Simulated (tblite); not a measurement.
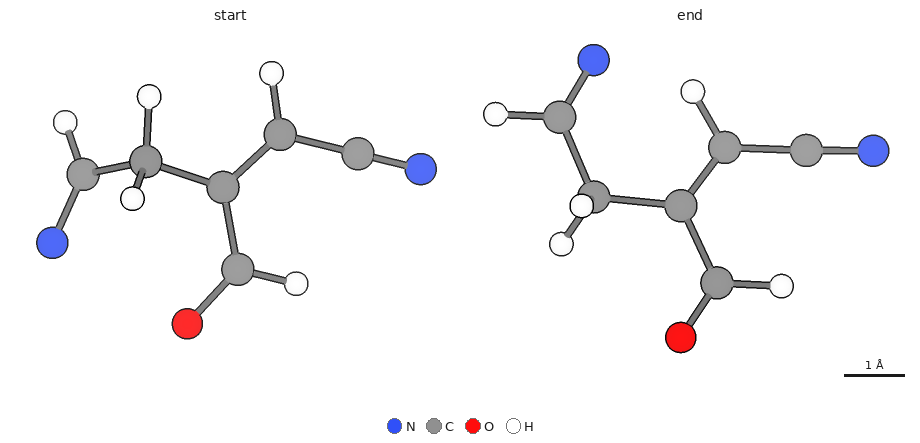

The structure of C6H5N2O (multiplicity 2) before (left) and after (right) a relaxation, at one scale.

Style: ball-and-stick. Shown at a tilt.

All numbers below come from GFN2-xTB geometry optimisation, gas phase (tblite 0.8.0). 

**Summarise the run.**

The largest move after the best rigid fit is that of an N atom, 3.36 Å. Largest moves by element: N 3.36 Å, H 2.03 Å, O 1.31 Å, C 1.03 Å. Near-neighbour distances that change, for instance: C–N 1.281 → 1.223 Å, C–O 1.248 → 1.201 Å, C–C 1.440 → 1.398 Å, C–C 1.312 → 1.341 Å. Bond angles that change, for instance: N–C–C 122.2° → 129.1°, C–C–C 107.7° → 114.2°, C–C–C 122.4° → 116.3°. Among other motions, groups turn about C–C by about 120°, C–C by about 80°. After 215 geometry steps the energy has fallen by 17.0 kcal/mol.

Cost: the GFN2-xTB geometry optimisation behind this (14 atoms in its input) took 1.1 s on one thread of Arm Neoverse V2, with a peak memory of 0.18 GiB. The host was shared with other jobs, which can slow a run.
